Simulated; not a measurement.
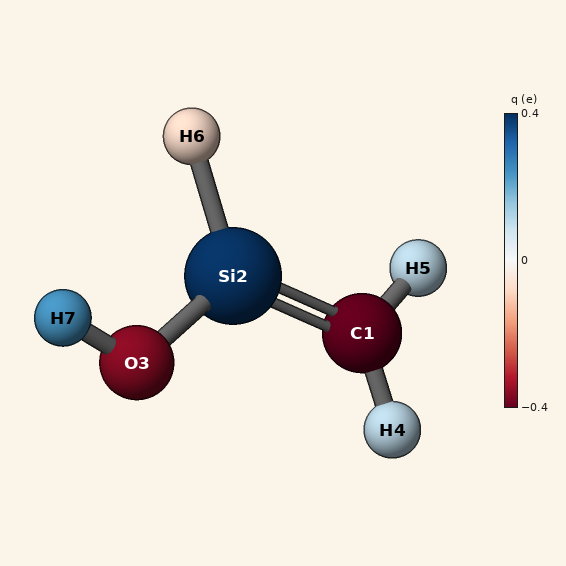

Atoms are coloured by their Mulliken charges. Geometry: atoms displaced at random (about 0.02 Å) from a stationary point of PBE0-D4. Level of theory: RKS PBE-D4/def2-TZVPP.

Which atom carries the highest charge (most positive or least negative)?

Si2 (0.39 e).

And the lowest?

C1 (−0.40 e).

List the Mulliken charges.

```csv
atom,value (e)
C1,−0.40
Si2,0.39
O3,−0.36
H4,0.10
H5,0.10
H6,−0.07
H7,0.23
```

Mulliken values depend strongly on the basis set and can even reverse the polarity of a bond.

Time and hardware: the PBE-D4/def2-TZVPP run behind this (7 atoms in its input) took 1.6 s of wall time on 2 threads (processor not recorded). The program was a development build.
